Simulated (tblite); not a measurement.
# One shape, several levels: C2H3BrO (SMILES C=C(O)Br)

Aim: a comparison of 3 runs (GFN2-xTB, GFN1-xTB, IPEA1-xTB) of C2H3BrO. The job is set up through a Python script.

The results are computed with tblite 0.8.0.

15 further runs of the same task are left out: 15 set aside as unsound or not needed.

### 1 The system as given

C2H3BrO: 7 atoms, total charge 0, spin state singlet. As SMILES, `C=C(O)Br`. The C1–H6 distance was set to 1.400 Å, away from the relaxed value.

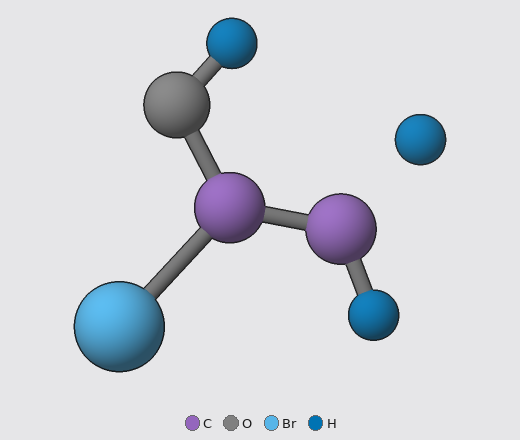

Viewed from a chosen angle; carbon purple, oxygen grey, bromine blue, hydrogen blue.

### 2 Energy and gradient at GFN2-xTB (run 1)

Contents of job.py:

```python
import json
import numpy as np
from tblite.interface import Calculator

symbols = ["C", "C", "O", "Br", "H", "H", "H"]
numbers = np.array([6, 6, 8, 35, 1, 1, 1])
positions = np.array([  # bohr
    [-0.784919, 0.988058, 1.071240],
    [-0.924569, -0.428083, -0.980416],
    [0.936622, -1.756353, -2.091991],
    [-3.982694, -0.841083, -2.808821],
    [-2.405189, 1.968222, 1.790773],
    [1.496021, 1.259370, 2.383871],
    [2.506531, -1.565774, -1.182126],
])

tb = Calculator("GFN2-xTB", numbers, positions, charge=0, uhf=0)
tb.set("accuracy", 0.1)
res = tb.singlepoint()

print(f"E(total): {res.get('energy') * 627.5095:.8f} kcal/mol")
eps = np.atleast_2d(res.get("orbital-energies")) * 27.211386
occ = np.atleast_2d(res.get("orbital-occupations"))
filled = occ.sum(axis=0) if eps.shape[0] == 1 else occ[0]
homo = np.nonzero(filled > 0.5)[0].max()
print(f"HOMO {eps[0, homo]:.4f} eV")
if homo + 1 < eps.shape[1]:
    print(f"LUMO {eps[0, homo + 1]:.4f} eV, gap {eps[0, homo + 1] - eps[0, homo]:.4f} eV")
mu = res.get("dipole") * 2.541746
print(f"|mu|: {np.linalg.norm(mu):.4f} D, components " + " ".join(f"{c:.4f}" for c in mu))
q = res.get("charges")
g = res.get("gradient")
print("atom     charge      dE/dx        dE/dy        dE/dz   (Eh/bohr)")
for i, s in enumerate(symbols):
    print(f"{s:<2}{i + 1:<3} {q[i]:9.4f} {g[i, 0]:12.7f} {g[i, 1]:12.7f} {g[i, 2]:12.7f}")
print(f"gradient norm {np.linalg.norm(g):.6f} Eh/bohr")
out = {k: np.asarray(res.get(k)).tolist() for k in ("energy", "gradient", "charges", "dipole", "orbital-energies", "orbital-occupations")}
out.update(symbols=symbols, positions=(positions * 0.529177210903).tolist())
json.dump(out, open("results.json", "w"))
```

The run is started by

```bash
$ python job.py
```

The program printed:

```text
------------------------------------------------------------
  cycle        total energy    energy error   density error
------------------------------------------------------------
      1     -13.79432594549  -1.3902187E+01   2.3615883E-01
      2     -13.84561609741  -5.1290152E-02   1.7866935E-01
      3     -13.87268138922  -2.7065292E-02   7.7194047E-02
      4     -13.88758032237  -1.4898933E-02   3.0164560E-02
      5     -13.88964172384  -2.0614015E-03   1.6482244E-02
      6     -13.88983570576  -1.9398192E-04   8.1994880E-03
      7     -13.88989431449  -5.8608728E-05   5.3572049E-03
      8     -13.88994021501  -4.5900523E-05   2.7415307E-03
      9     -13.88995001451  -9.7995051E-06   9.2660771E-04
     10     -13.88995261414  -2.5996297E-06   2.8387980E-04
     11     -13.88995262618  -1.2031744E-08   1.3428516E-04
     12     -13.88995265904  -3.2859996E-08   7.9029710E-05
     13     -13.88995266675  -7.7093549E-09   2.1630635E-05
     14     -13.88995266803  -1.2883472E-09   2.7852860E-06
     15     -13.88995266805  -1.8633983E-11   9.1532073E-07
------------------------------------------------------------

 total:                                   0.009 sec
E(total): -8716.07725375 kcal/mol
HOMO -11.0245 eV
LUMO -6.2111 eV, gap 4.8134 eV
|mu|: 4.1474 D, components 3.3888 0.6515 2.3005
atom     charge      dE/dx        dE/dy        dE/dz   (Eh/bohr)
C 1     -0.1249   -0.0572750   -0.0052219   -0.0307177
C 2      0.2150   -0.0100041   -0.0029230   -0.0082125
O 3     -0.3635    0.0001782    0.0009252    0.0013717
Br4     -0.1202    0.0006796   -0.0005896   -0.0005450
H 5      0.0748   -0.0055233   -0.0010341   -0.0037119
H 6      0.0072    0.0715024    0.0092807    0.0422445
H 7      0.3115    0.0004423   -0.0004373   -0.0004291
gradient norm 0.107054 Eh/bohr
```

It took 0.37 s on 1 thread of Intel Xeon at 2.50GHz (Skylake/Cascade Lake), shared host.

### 3 Energy and gradient at GFN1-xTB (run 2)

Contents of molecule.xyz:

```xyz
7

C     -0.415361     0.522858     0.566876
C     -0.489261    -0.226532    -0.518814
O      0.495639    -0.929422    -1.107034
Br    -2.107551    -0.445082    -1.486364
H     -1.272771     1.041538     0.947636
H      0.791660     0.666430     1.261490
H      1.326399    -0.828572    -0.625554
```

Contents of run.py:

```python
# GFN1-xTB energy and gradient
import json
import numpy as np
from tblite.interface import Calculator
from tblite.interface import symbols_to_numbers

symbols = list(map(str, np.loadtxt("molecule.xyz", skiprows=2, usecols=0, dtype=str, ndmin=1)))
numbers = np.array(symbols_to_numbers(symbols))
positions = np.loadtxt("molecule.xyz", skiprows=2, usecols=(1, 2, 3), ndmin=2) / 0.5291772

tb = Calculator("GFN1-xTB", numbers, positions, charge=0, uhf=0)
tb.set("verbosity", 0)
tb.set("accuracy", 0.1)
result = tb.singlepoint()

print(f"total energy: {result.get('energy') * 27.211386:.8f} eV")
eps = np.atleast_2d(result.get("orbital-energies")) * 27.211386
occ = np.atleast_2d(result.get("orbital-occupations"))
filled = occ.sum(axis=0) if eps.shape[0] == 1 else occ[0]
homo = np.nonzero(filled > 0.5)[0].max()
print("  MO   occupation   energy/eV")
for i in range(max(0, homo - 4), min(eps.shape[1], homo + 5)):
    print(f"{i + 1:4d} {filled[i]:10.4f} {eps[0, i]:12.4f}")
mu = result.get("dipole") * 2.541746
print(f"|mu|: {np.linalg.norm(mu):.4f} D, components " + " ".join(f"{c:.4f}" for c in mu))
q = result.get("charges")
g = result.get("gradient")
print("atom     charge      dE/dx        dE/dy        dE/dz   (Eh/bohr)")
for i, s in enumerate(symbols):
    print(f"{s:<2}{i + 1:<3} {q[i]:9.4f} {g[i, 0]:12.7f} {g[i, 1]:12.7f} {g[i, 2]:12.7f}")
print(f"gradient norm {np.linalg.norm(g):.6f} Eh/bohr")
out = {k: np.asarray(result.get(k)).tolist() for k in ("energy", "gradient", "charges", "dipole", "orbital-energies", "orbital-occupations")}
out.update(symbols=symbols, positions=(positions * 0.529177210903).tolist())
json.dump(out, open("results.json", "w"))
```

The run is started by

```bash
$ python run.py
```

The program printed:

```text
total energy: -390.70239705 eV
  MO   occupation   energy/eV
   8     2.0000     -14.1220
   9     2.0000     -13.2861
  10     2.0000     -12.6101
  11     2.0000     -12.1060
  12     2.0000     -11.4053
  13     0.0000      -6.6560
  14     0.0000      -6.5746
  15     0.0000      -4.0165
  16     0.0000      -3.4703
|mu|: 2.8417 D, components 2.1472 0.6227 1.7541
atom     charge      dE/dx        dE/dy        dE/dz   (Eh/bohr)
C 1     -0.1823   -0.0725499   -0.0050076   -0.0366460
C 2      0.3232   -0.0062959    0.0006545   -0.0016614
O 3     -0.5088    0.0000925   -0.0021654   -0.0030136
Br4     -0.0604    0.0052887   -0.0007570    0.0010986
H 5      0.0495   -0.0024070   -0.0023751   -0.0043297
H 6      0.0178    0.0784659    0.0095708    0.0454939
H 7      0.3610   -0.0025943    0.0000798   -0.0009419
gradient norm 0.122776 Eh/bohr
```

It took 0.53 s on 1 thread of Intel Xeon at 2.50GHz (Skylake/Cascade Lake), shared host.

### 4 Energy and forces at IPEA1-xTB (run 3)

Contents of start.xyz:

```xyz
7

C     -0.415361     0.522858     0.566876
C     -0.489261    -0.226532    -0.518814
O      0.495639    -0.929422    -1.107034
Br    -2.107551    -0.445082    -1.486364
H     -1.272771     1.041538     0.947636
H      0.791660     0.666430     1.261490
H      1.326399    -0.828572    -0.625554
```

Contents of script.py:

```python
import json
import numpy as np
from tblite.interface import Calculator
from tblite.interface import symbols_to_numbers

symbols = list(map(str, np.loadtxt("start.xyz", skiprows=2, usecols=0, dtype=str, ndmin=1)))
numbers = np.array(symbols_to_numbers(symbols))
positions = np.loadtxt("start.xyz", skiprows=2, usecols=(1, 2, 3), ndmin=2) / 0.52917721

calculator = Calculator("IPEA1-xTB", numbers, positions, charge=0, uhf=0)
calculator.set("verbosity", 0)
calculator.set("accuracy", 0.1)
calculator.add("spin-polarization", 1.0)
wfn = calculator.singlepoint()

print(f"E(total): {wfn.get('energy') * 27.211386:.8f} eV")
eps = np.atleast_2d(wfn.get("orbital-energies")) * 27.211386
occ = np.atleast_2d(wfn.get("orbital-occupations"))
filled = occ.sum(axis=0) if eps.shape[0] == 1 else occ[0]
homo = np.nonzero(filled > 0.5)[0].max()
print("  MO   occupation   energy/eV")
for i in range(max(0, homo - 4), min(eps.shape[1], homo + 5)):
    print(f"{i + 1:4d} {filled[i]:10.4f} {eps[0, i]:12.4f}")
mu = wfn.get("dipole") * 2.541746
print(f"Dipole moment: {np.linalg.norm(mu):.4f} D, components " + " ".join(f"{c:.4f}" for c in mu))
q = wfn.get("charges")
g = wfn.get("gradient")
print("atom     charge      dE/dx        dE/dy        dE/dz   (Eh/bohr)")
for i, s in enumerate(symbols):
    print(f"{s:<2}{i + 1:<3} {q[i]:9.4f} {g[i, 0]:12.7f} {g[i, 1]:12.7f} {g[i, 2]:12.7f}")
print(f"gradient norm {np.linalg.norm(g):.6f} Eh/bohr")
out = {k: np.asarray(wfn.get(k)).tolist() for k in ("energy", "gradient", "charges", "dipole", "orbital-energies", "orbital-occupations")}
out.update(symbols=symbols, positions=(positions * 0.529177210903).tolist())
json.dump(out, open("results.json", "w"))
```

The run is started by

```bash
$ python script.py
```

The program printed:

```text
E(total): -409.23053710 eV
  MO   occupation   energy/eV
   8     1.0000     -14.1000
   9     1.0000     -13.4007
  10     1.0000     -12.4968
  11     1.0000     -12.2293
  12     1.0000     -10.8884
  13     0.0000      -6.4241
  14     0.0000      -6.2699
  15     0.0000      -5.3571
  16     0.0000      -4.0735
Dipole moment: 2.8159 D, components 2.1552 0.5914 1.7130
atom     charge      dE/dx        dE/dy        dE/dz   (Eh/bohr)
C 1     -0.0870   -0.0936890   -0.0081559   -0.0497054
C 2      0.1081   -0.0234298    0.0054856   -0.0018471
O 3     -0.2937    0.0200200   -0.0074959   -0.0023952
Br4     -0.0368   -0.0086887   -0.0000246   -0.0035688
H 5      0.0455   -0.0049532   -0.0037574   -0.0073149
H 6      0.0273    0.1126553    0.0135349    0.0650251
H 7      0.2366   -0.0019144    0.0004133   -0.0001937
gradient norm 0.172183 Eh/bohr
```

Run time: 0.44 s. Hardware: 1 thread of Intel Xeon at 2.50GHz (Skylake/Cascade Lake), shared host.

### 5 The series

```tsv
run	level	spin polarization	energy (Eh)	dipole moment (D)	HOMO energy (eV)	LUMO energy (eV)	wall time
1	GFN2-xTB	–	-13.889953	4.15	-11.02	-6.21	0.37 s
2	GFN1-xTB	–	-14.358048	2.84	-11.41	-6.66	0.53 s
3	IPEA1-xTB	1	-15.038945	2.82	-10.89	-6.42	0.44 s
```

### 6 Summary of results

```
                       quantity         value
            run 3: total energy  -15.03894 Eh
           run 3: dipole moment        2.82 D
             run 3: HOMO energy     -10.89 eV
             run 3: LUMO energy      -6.42 eV
           run 3: HOMO–LUMO gap       4.46 eV
run 3: largest force on an atom    6.725 eV/Å
```

In words: The dipole moment (its size) runs from 2.82 D (IPEA1-xTB) to 4.15 D (GFN2-xTB). The HOMO–LUMO gap runs from 4.46 eV (IPEA1-xTB) to 4.81 eV (GFN2-xTB). Force-field and semi-empirical energies have zeros of their own, so their totals don't compare. All runs together took 1.3 s, the longest 0.53 s.
